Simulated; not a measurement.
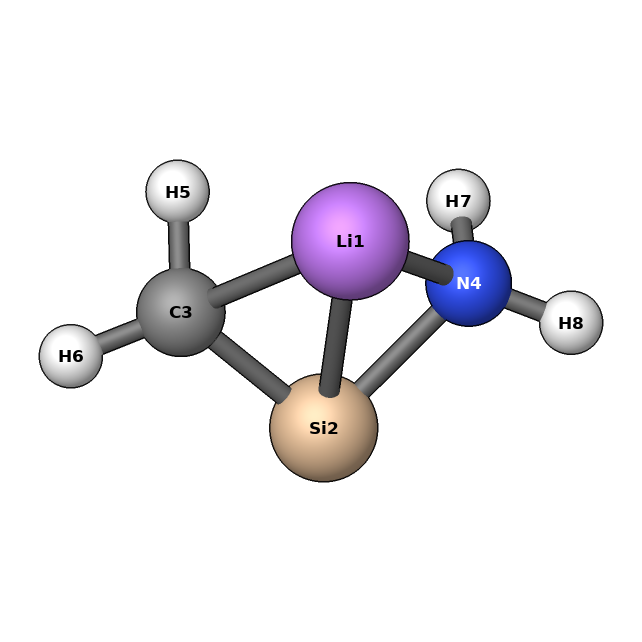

The questions are on Mulliken charges. Computed geometry: PBE-D4/def2-SVP optimisation. No frequency run is at hand to confirm it as a minimum. Level of theory: RKS PBE-D4/def2-SVP.

> Which atom carries the highest charge (most positive or least negative)?

Li1 (0.44 e).

> And the lowest?

C3 (−0.49 e).

List the Mulliken charges.

```
atom  value (e)
 Li1       0.44
 Si2       0.13
  C3      −0.49
  N4      −0.46
  H5       0.04
  H6       0.06
  H7       0.13
  H8       0.14
```

Mulliken values depend strongly on the basis set and can even reverse the polarity of a bond.

Cost: the run behind this (8 atoms in its input) took 11 s of wall time on 2 threads of Intel Xeon Platinum 8488C. The host was shared with other jobs. The program was a development build.
